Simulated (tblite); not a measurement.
Geometry relaxation, with input and output: C6H6F2

System: C6H6F2.
Method: GFN2-xTB geometry optimisation, gas phase (tblite 0.8.0).

It belongs to a series of runs on one base structure; here: constitutional isomer.

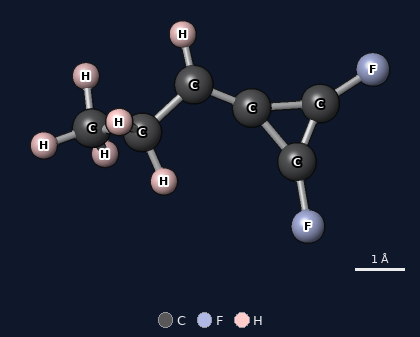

Figure 1. The starting structure (ball-and-stick view, seen on its broad side).

## Input
```
{"job": {"kind": "relax", "xc": "GFN2-xTB", "basis": "xTB"}, "charge": 0, "multiplicity": 1}
C     -1.898600    -0.047700    -0.936500
C     -0.806700    -0.845300    -0.312300
C     -0.240500    -0.044200     0.820500
C      1.033100     0.282000     0.732900
C      2.276500     0.885700     1.201600
F      2.978200     1.612300     2.094500
C      2.327100     0.233900     0.044000
F      3.067000    -0.188100    -1.024100
H     -1.520400     0.753100    -1.618100
H     -2.646300    -0.630200    -1.495200
H     -2.455100     0.489900    -0.116100
H     -0.003700    -0.967500    -1.079900
H     -1.246300    -1.800500     0.029600
H     -0.865000     0.266100     1.636800
```

The first line tells a small driver script what to run in tblite; the rest is the geometry in Å.

Run on 1 CPU thread, shared host.

Launch command:
```bash
OMP_NUM_THREADS=1 python <driver script> task.json out
```

## The program's output
```
step      E/eV     max force
  0    -686.31248    2.520
  1    -686.46277    1.892
  2    -686.49699    1.383
  3    -686.53498    0.400
  4    -686.54692    0.423
  5    -686.55908    0.396
  6    -686.56587    0.203
  7    -686.57154    0.223
  8    -686.57760    0.230
  9    -686.58232    0.214
 10    -686.58539    0.154
 11    -686.58829    0.155
 12    -686.59204    0.209
 13    -686.59660    0.284
 14    -686.60083    0.221
 15    -686.60386    0.146
 16    -686.60633    0.147
 17    -686.60903    0.177
 18    -686.61184    0.205
 19    -686.61453    0.142
 20    -686.61698    0.130
 21    -686.61915    0.118
 22    -686.62094    0.115
 23    -686.62221    0.078
 24    -686.62304    0.065
 25    -686.62369    0.063
 26    -686.62427    0.067
 27    -686.62476    0.058
 28    -686.62519    0.056
 29    -686.62562    0.059
 30    -686.62606    0.054
 31    -686.62639    0.046
 32    -686.62658    0.031
 33    -686.62669    0.033
 34    -686.62677    0.029
 35    -686.62687    0.025
 36    -686.62699    0.028
 37    -686.62711    0.030
 38    -686.62725    0.034
 39    -686.62742    0.036
 40    -686.62762    0.036
 41    -686.62780    0.034
 42    -686.62794    0.025
 43    -686.62804    0.024
 44    -686.62816    0.029
 45    -686.62835    0.046
 46    -686.62856    0.050
 47    -686.62875    0.034
 48    -686.62889    0.036
 49    -686.62902    0.030
 50    -686.62914    0.034
 51    -686.62924    0.025
 52    -686.62930    0.017
 53    -686.62933    0.012
 54    -686.62935    0.013
 55    -686.62937    0.009
```

## Trajectory as extended XYZ (Å, eV, eV/Å), 7 of the 56 frames kept, from step=0 to step=55
```
14
Properties=species:S:1:pos:R:3:forces:R:3 step=0 energy=-686.31248
C    -1.8986   -0.0477   -0.9365   -1.7210   1.8160  -0.3040
C    -0.8067   -0.8453   -0.3123    0.4100  -0.3770  -0.3840
C    -0.2405   -0.0442    0.8205    1.1020  -0.2740  -0.3180
C     1.0331    0.2820    0.7329   -0.4030   0.0430   0.4440
C     2.2765    0.8857    1.2016    1.0610   0.2730  -0.2220
F     2.9782    1.6123    2.0945   -0.7680  -0.6810  -0.7590
C     2.3271    0.2339    0.0440    0.7970  -0.0290  -0.3930
F     3.0670   -0.1881   -1.0241   -0.9930   0.5600   1.4300
H    -1.5204    0.7531   -1.6181   -0.1870  -0.6530   0.5230
H    -2.6463   -0.6302   -1.4952    0.4280   0.0710   0.1610
H    -2.4551    0.4899   -0.1161    0.2870  -0.4760  -0.8320
H    -0.0037   -0.9675   -1.0799   -0.5660  -0.5070   0.7110
H    -1.2463   -1.8005    0.0296    0.5730   0.2480  -0.1020
H    -0.8650    0.2661    1.6368   -0.0190  -0.0150   0.0450
14
Properties=species:S:1:pos:R:3:forces:R:3 step=9 energy=-686.58232
C    -1.9539    0.0014   -0.9413    0.1170  -0.1780  -0.0190
C    -0.8186   -0.8291   -0.3232   -0.1670   0.0810  -0.0040
C    -0.1896   -0.0650    0.8052    0.1320   0.0590  -0.0110
C     1.0730    0.2848    0.7626   -0.0710  -0.0390  -0.0630
C     2.3258    0.9029    1.1931    0.0570   0.0440   0.1250
F     2.9633    1.6099    2.1035   -0.0230  -0.0420  -0.0610
C     2.3550    0.2476    0.0549    0.0660  -0.0260  -0.0620
F     3.0376   -0.1744   -0.9904    0.0220   0.0700   0.0740
H    -1.5455    0.7590   -1.6046   -0.0020   0.0340   0.0230
H    -2.6292   -0.6306   -1.5117    0.0180  -0.0060  -0.0470
H    -2.5273    0.5026   -0.1648   -0.0050  -0.0610   0.0060
H    -0.0595   -1.0638   -1.0708   -0.0560   0.0660  -0.0480
H    -1.2019   -1.7827    0.0444   -0.1480   0.0300   0.0980
H    -0.8300    0.2369    1.6208    0.0610  -0.0320  -0.0100
14
Properties=species:S:1:pos:R:3:forces:R:3 step=18 energy=-686.61184
C    -1.9827   -0.0019   -0.9565    0.1550  -0.1290   0.0390
C    -0.8581   -0.8219   -0.3147   -0.0460   0.0290   0.0570
C    -0.1606   -0.0584    0.7759    0.0780   0.0780   0.0260
C     1.1073    0.2757    0.7319   -0.0450  -0.0470  -0.0730
C     2.3494    0.8924    1.2118   -0.0020   0.0360   0.0150
F     2.9701    1.6098    2.1271   -0.0700  -0.0910  -0.0390
C     2.4076    0.2641    0.0595    0.0100  -0.0160  -0.0720
F     3.1164   -0.1225   -0.9814    0.0200   0.0480   0.0510
H    -1.5577    0.7827   -1.5775   -0.0710   0.0650   0.0500
H    -2.5963   -0.6476   -1.5831    0.0040   0.0860   0.0290
H    -2.6062    0.4464   -0.1862   -0.0250  -0.0020  -0.0740
H    -0.1438   -1.1159   -1.0837    0.0340  -0.0340   0.0350
H    -1.2864   -1.7248    0.1244   -0.0240  -0.0740  -0.0090
H    -0.7596    0.2215    1.6302   -0.0170   0.0500  -0.0340
14
Properties=species:S:1:pos:R:3:forces:R:3 step=28 energy=-686.62519
C    -1.9852   -0.0073   -0.9548    0.0190  -0.0020   0.0270
C    -0.8787   -0.8332   -0.2970    0.0480  -0.0010   0.0280
C    -0.1515   -0.0538    0.7613   -0.0040   0.0390  -0.0110
C     1.1174    0.2687    0.6890    0.0160   0.0130  -0.0010
C     2.3444    0.8878    1.1970   -0.0070  -0.0130  -0.0160
F     2.9409    1.5735    2.1485   -0.0100   0.0030   0.0030
C     2.4325    0.2729    0.0393   -0.0280  -0.0020   0.0090
F     3.1822   -0.0828   -0.9830   -0.0230  -0.0080   0.0060
H    -1.5645    0.8180   -1.5257    0.0160  -0.0310   0.0200
H    -2.5691   -0.6343   -1.6254    0.0130   0.0410  -0.0070
H    -2.6515    0.4080   -0.2012    0.0030  -0.0390  -0.0030
H    -0.1629   -1.1641   -1.0511   -0.0470  -0.0160  -0.0200
H    -1.3239   -1.7193    0.1653    0.0040   0.0190  -0.0220
H    -0.7309    0.2655    1.6158    0.0000  -0.0030  -0.0140
14
Properties=species:S:1:pos:R:3:forces:R:3 step=37 energy=-686.62711
C    -1.9798   -0.0082   -0.9506   -0.0130   0.0020   0.0130
C    -0.8779   -0.8386   -0.2951    0.0250  -0.0030   0.0110
C    -0.1521   -0.0479    0.7553    0.0000  -0.0110   0.0030
C     1.1159    0.2757    0.6841    0.0130  -0.0110  -0.0130
C     2.3436    0.8901    1.1929   -0.0150  -0.0010  -0.0090
F     2.9335    1.5715    2.1514    0.0140   0.0110  -0.0120
C     2.4309    0.2732    0.0360   -0.0090   0.0020   0.0130
F     3.1777   -0.0881   -0.9861   -0.0080  -0.0060   0.0110
H    -1.5501    0.8275   -1.4989   -0.0140  -0.0130   0.0170
H    -2.5561   -0.6199   -1.6405    0.0140   0.0100  -0.0240
H    -2.6557    0.3863   -0.1955   -0.0090   0.0070  -0.0010
H    -0.1734   -1.1792   -1.0552    0.0110   0.0050   0.0130
H    -1.3230   -1.7206    0.1746   -0.0080   0.0180  -0.0130
H    -0.7343    0.2776    1.6055   -0.0010  -0.0100  -0.0090
14
Properties=species:S:1:pos:R:3:forces:R:3 step=46 energy=-686.62856
C    -1.9748   -0.0056   -0.9459   -0.0110   0.0070  -0.0070
C    -0.8782   -0.8444   -0.2933    0.0420   0.0040   0.0260
C    -0.1543   -0.0531    0.7580    0.0010  -0.0030   0.0270
C     1.1128    0.2752    0.6878    0.0190  -0.0090  -0.0280
C     2.3415    0.9002    1.1846   -0.0080  -0.0220  -0.0160
F     2.9422    1.5930    2.1283   -0.0140   0.0090  -0.0030
C     2.4263    0.2674    0.0362   -0.0190  -0.0070   0.0090
F     3.1711   -0.1103   -0.9817   -0.0110   0.0020   0.0100
H    -1.5439    0.8537   -1.4540    0.0030   0.0120   0.0110
H    -2.5247   -0.5962   -1.6733   -0.0100  -0.0240  -0.0240
H    -2.6746    0.3528   -0.1941    0.0040   0.0060  -0.0080
H    -0.1683   -1.1857   -1.0480   -0.0200   0.0060  -0.0080
H    -1.3321   -1.7239    0.1724    0.0180   0.0110  -0.0090
H    -0.7436    0.2763    1.6009    0.0050   0.0070   0.0210
14
Properties=species:S:1:pos:R:3:forces:R:3 step=55 energy=-686.62937
C    -1.9718   -0.0034   -0.9447   -0.0030   0.0030   0.0000
C    -0.8768   -0.8434   -0.2892    0.0080   0.0000   0.0050
C    -0.1560   -0.0561    0.7668   -0.0020   0.0020   0.0010
C     1.1109    0.2705    0.6905    0.0050  -0.0020  -0.0040
C     2.3396    0.9006    1.1781    0.0010  -0.0040  -0.0030
F     2.9369    1.6110    2.1107    0.0010  -0.0010   0.0020
C     2.4215    0.2580    0.0351   -0.0020   0.0000   0.0020
F     3.1629   -0.1278   -0.9819   -0.0020   0.0010  -0.0010
H    -1.5406    0.8706   -1.4270    0.0030   0.0020  -0.0030
H    -2.5015   -0.5868   -1.6936   -0.0020  -0.0050  -0.0050
H    -2.6884    0.3349   -0.1998   -0.0040  -0.0010   0.0010
H    -0.1658   -1.1783   -1.0458   -0.0020   0.0040   0.0050
H    -1.3300   -1.7273    0.1676    0.0050   0.0040   0.0020
H    -0.7417    0.2770    1.6109   -0.0060  -0.0030  -0.0010
```

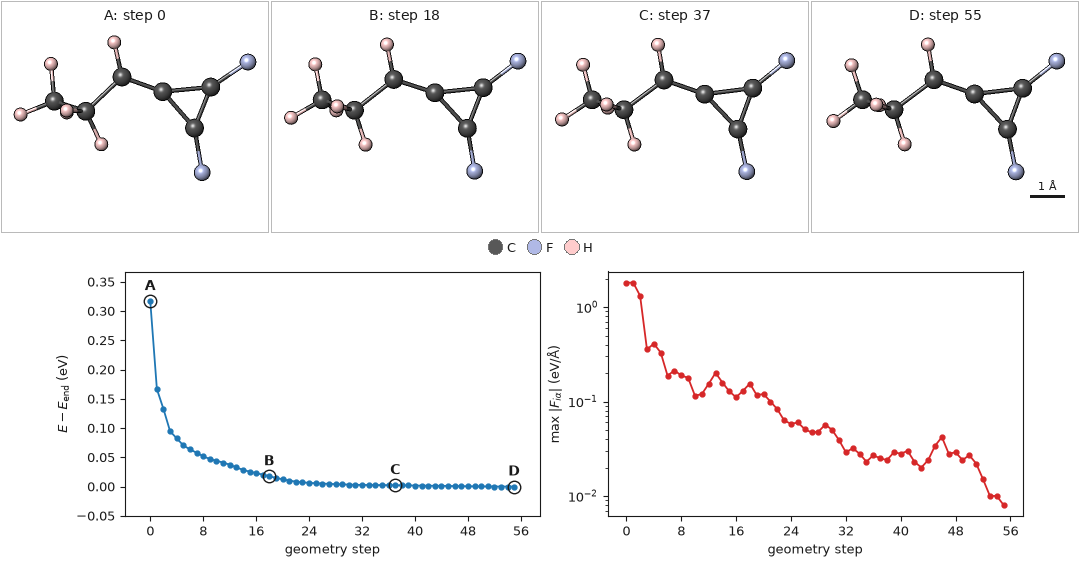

Figure 2. Frames of the relaxation (ball-and-stick view, seen on its broad side) above the curves, on which the letters mark them (steps are counted from 0).

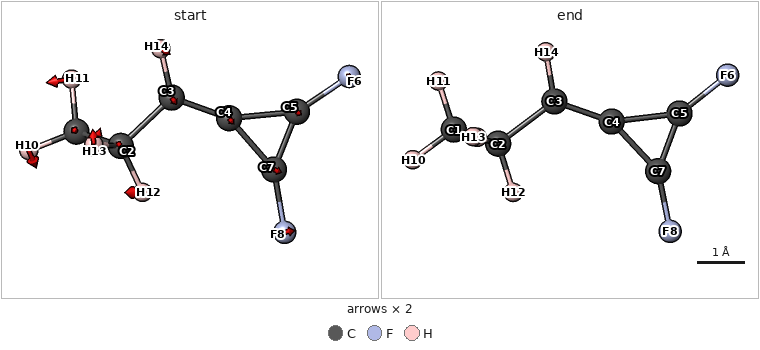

Figure 3. Before (left) and after (right) the relaxation, at one scale (ball-and-stick view, seen on its broad side). The red arrows give the displacements, magnified 2 times. After 55 geometry steps the energy has fallen by 0.317 eV. The largest force component goes from 1.8 to 0.008 eV/Å. The largest move after the best rigid fit is that of H11, 0.29 Å. By element the largest moves are H 0.29 Å, F 0.12 Å, C 0.10 Å. Among the contacts that change: C7–F8 1.366 → 1.316 Å, C1–H11 1.128 → 1.088 Å, C1–C2 1.489 → 1.528 Å, C5–F6 1.348 → 1.316 Å. Among the angles that change: C2–C3–C4 116.6° → 123.6°, H12–C2–H13 113.8° → 108.2°, C2–C1–H10 115.3° → 110.5°. (Atoms are counted from 1 in the order of the input.)

## Summary

| quantity | value |
| --- | --- |
| outcome | converged |
| total energy | −686.6294 eV |
| peak memory | 0.18 GiB |

The GFN2-xTB geometry optimisation behind this (14 atoms in its input) took 0.46 s of wall time on one thread of Arm Neoverse N1. The machine was shared with other jobs.
